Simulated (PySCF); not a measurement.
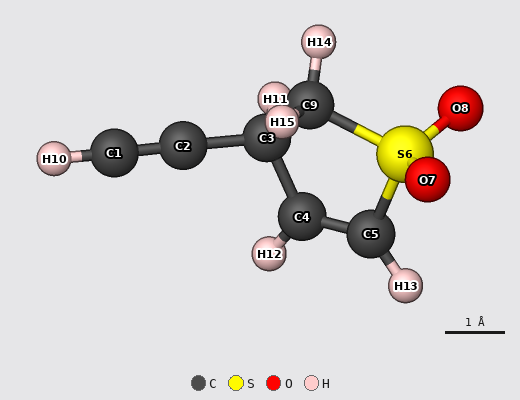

**Figure 1.** The structure as given in the input (ball-and-stick view, seen at a tilt; atoms are numbered from 1 in the order of the input). Bond lengths as drawn: C–C 1.20 to 1.52 Å, C–H 1.05 to 1.10 Å, C–S 1.79 to 1.83 Å and O–S 1.44 Å.

## NMR shielding calculation, with input and output: C₆H₆O₂S

System: C₆H₆O₂S.
Method: GIAO PBE0/pcSseg-1 NMR shielding, non-relativistic, gas phase (PySCF 2.14.0).

The geometry comes from this level: GFN2-xTB. Figures and captions count atoms from 1; the log counts them from 0 in places.

Log
```
coarse grid: 14032 points
cycle   1  E = -779.7539673597  dE =  2.267e+00  |g| = 1.161e+00  |ddm| = 4.072e+00
cycle   2  E = -779.0435660779  dE =  7.104e-01  |g| = 2.258e+00  |ddm| = 3.733e+00
cycle   3  E = -779.9933186612  dE = -9.498e-01  |g| = 2.311e-01  |ddm| = 2.941e+00
cycle   4  E = -780.0044493750  dE = -1.113e-02  |g| = 1.075e-01  |ddm| = 3.670e-01
cycle   5  E = -780.0063495034  dE = -1.900e-03  |g| = 6.423e-02  |ddm| = 1.174e-01
cycle   6  E = -780.0073284840  dE = -9.790e-04  |g| = 8.409e-03  |ddm| = 5.001e-02
cycle   7  E = -780.0073448313  dE = -1.635e-05  |g| = 2.150e-03  |ddm| = 9.516e-03
cycle   8  E = -780.0073458825  dE = -1.051e-06  |g| = 5.660e-04  |ddm| = 2.766e-03
final grid: 133648 points
cycle   9  E = -780.0869216052  dE = -2.531e-05  |g| = 1.140e-02  |ddm| = 4.428e-02
cycle  10  E = -780.0868767352  dE =  4.487e-05  |g| = 1.854e-02  |ddm| = 3.259e-02
cycle  11  E = -780.0869485616  dE = -7.183e-05  |g| = 2.711e-03  |ddm| = 2.216e-02
cycle  12  E = -780.0869500054  dE = -1.444e-06  |g| = 5.494e-04  |ddm| = 2.286e-03
cycle  13  E = -780.0869500603  dE = -5.482e-08  |g| = 2.697e-04  |ddm| = 5.631e-04
cycle  14  E = -780.0869500778  dE = -1.751e-08  |g| = 4.353e-05  |ddm| = 2.454e-04
cycle  15  E = -780.0869500781  dE = -3.556e-10  |g| = 1.939e-05  |ddm| = 5.677e-05
```

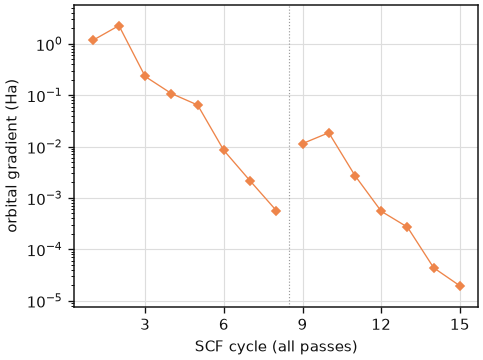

**Figure 2.** Convergence of the self-consistent field: orbital gradient against the SCF cycle. The dotted line marks the change from a coarse to the final integration grid. The first 8 cycles use a coarse grid, the final grid takes over at cycle 9, and the field converges after 15 cycles in all.

```
converged SCF energy = -780.0869500781

GIAO shielding tensors (ppm)
atom      isotropic    diamagn.    paramagn.     s11        s22        s33       span
  0 C      107.877     257.589    -149.713     36.397     39.103    248.130    211.733
  1 C      100.342     262.025    -161.683     -3.119      6.735    297.409    300.529
  2 C      155.199     244.312     -89.113    144.467    153.993    167.137     22.670
  3 C       42.430     255.025    -212.595    -71.871     52.926    146.234    218.104
  4 C       42.447     261.807    -219.360    -61.275     63.796    124.820    186.095
  5 S      158.369    1049.057    -890.688     59.102    166.857    249.148    190.046
  6 O       85.970     396.316    -310.346     28.824     84.423    144.664    115.841
  7 O       88.139     397.271    -309.132     16.893     87.445    160.078    143.185
  8 C      126.108     253.105    -126.996     96.309    115.059    166.958     70.649
  9 H       29.952      34.167      -4.215     24.825     24.863     40.169     15.343
 10 H       27.822      27.788       0.034     23.270     26.751     33.446     10.176
 11 H       25.198      30.465      -5.267     23.099     25.157     27.339      4.240
 12 H       24.847      30.515      -5.669     23.593     24.823     26.124      2.530
 13 H       28.395      29.686      -1.290     25.832     27.762     31.592      5.761
 14 H       28.837      30.712      -1.875     24.479     29.620     32.412      7.933
```

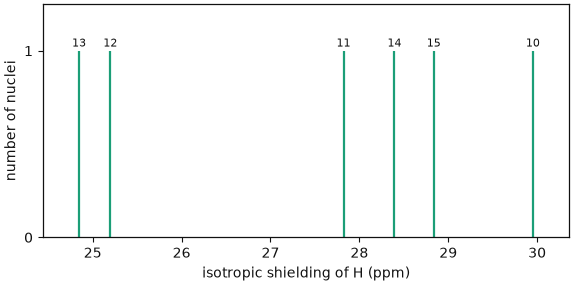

**Figure 3.** Isotropic shieldings of the hydrogen nuclei in this fixed geometry, labelled by atom number; shielding grows to the right, so chemical shift grows to the left. The least shielded is H13 (24.8 ppm), the most shielded H10 (30.0 ppm).

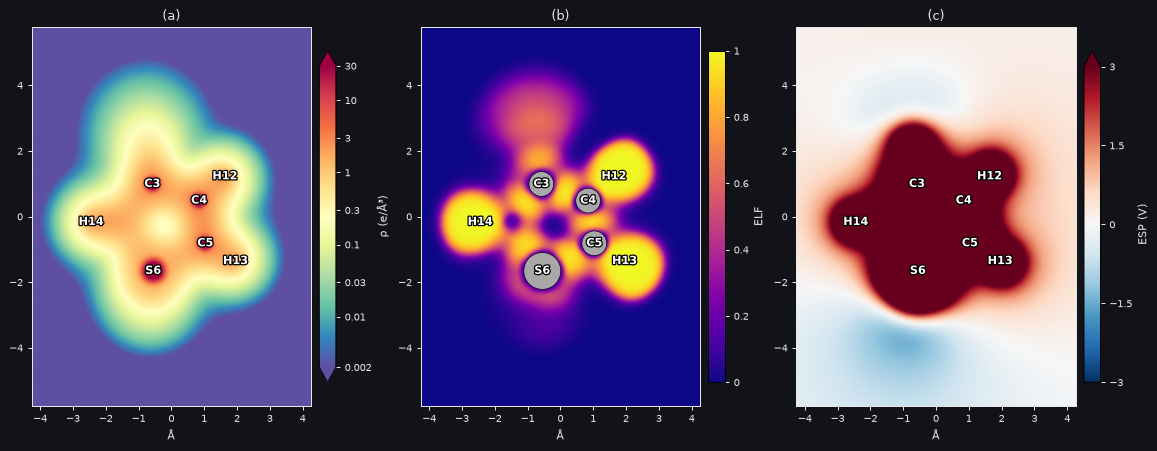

**Figure 4.** (a) total electron density; (b) electron localisation function; (c) electrostatic potential on the plane of atoms S6, C5 and H13. Grey discs, where drawn, cover atomic cores. C–S (1.79 Å): ρ is about 1.4 e/Å³ halfway; the ELF peaks at about 0.95 between the atoms, as expected for localised, shared-pair bonding. C–C (1.31 Å): ρ is about 2.4 e/Å³ halfway; the ELF peaks at about 0.90 between the atoms (a multiple bond by its length, whose ELF region spreads away from the axis).

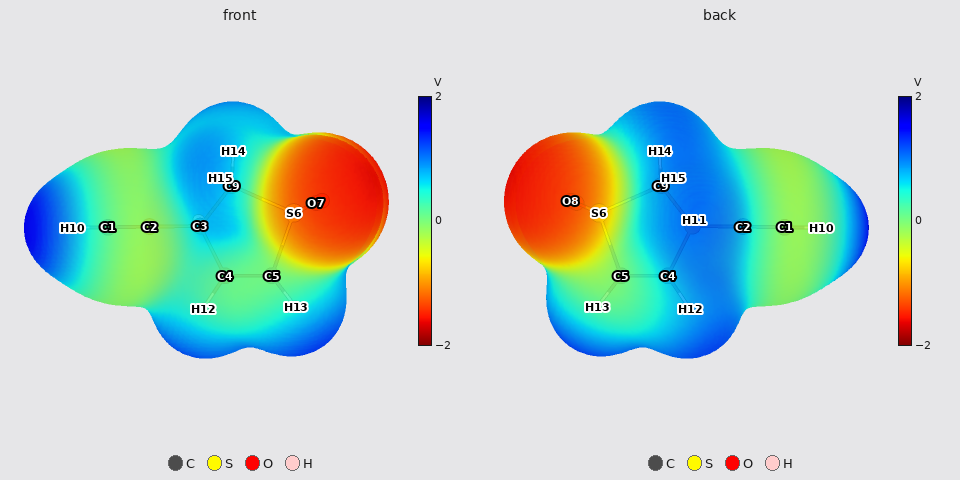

**Figure 5.** The electrostatic potential painted on the density surface at 0.001 e/bohr³, seen at a tilt and from behind; the colour scale runs from red (negative) to blue (positive). Its dipole moment is 4.90 D.

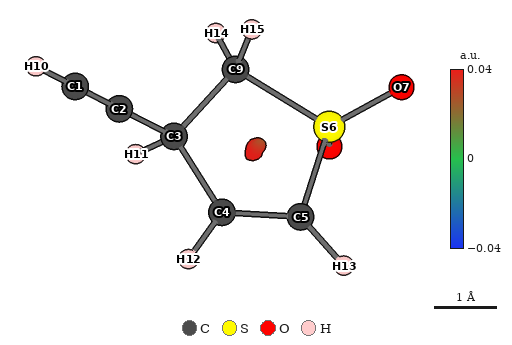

**Figure 6.** Non-covalent interaction (NCI) plot: the surface where the reduced density gradient is 0.4, for densities under 0.05 a.u., coloured by sign(λ₂)ρ; seen at a tilt.

This output came from the following input.

Input file
```
{"job": {"kind": "nmr", "xc": "PBE0", "basis": "pcSseg-1"}, "charge": 0, "multiplicity": 1}
C      3.086504    -0.159769    -0.298945
C      1.904440    -0.116330    -0.476984
C      0.465514    -0.050920    -0.672565
C     -0.069773     1.291572    -0.223430
C     -1.206219     1.309115     0.435906
S     -1.837357    -0.362310     0.601782
O     -2.158359    -0.684340     1.963054
O     -2.849417    -0.590610    -0.392180
C     -0.264484    -1.146620     0.095791
H      4.124034    -0.209029    -0.152012
H      0.262650    -0.144169    -1.748496
H      0.511003     2.164809    -0.480917
H     -1.748643     2.151588     0.813153
H     -0.477889    -2.028339    -0.497832
H      0.253582    -1.416659     1.011763
```

The first line tells a small driver script what to run in PySCF; the rest is the geometry in Å.

Launch command:
```bash
OMP_NUM_THREADS=1 python <driver script> task.json out
```

Results in brief

- outcome: converged
- total energy: −780.086950 hartree
- HOMO: −8.21 eV
- LUMO: −1.11 eV
- dipole moment: 4.90 D
- isotropic shielding, C: 42.4 to 155.2 ppm
- isotropic shielding, S: 158.4 ppm
- isotropic shielding, O: 86.0 to 88.1 ppm
- isotropic shielding, H: 24.8 to 30.0 ppm
- hardware: 1 CPU thread, shared host
- wall time: 35 s
- peak memory: 0.83 GiB

Hardware: one thread of Arm Neoverse V1. The machine was shared with other jobs.
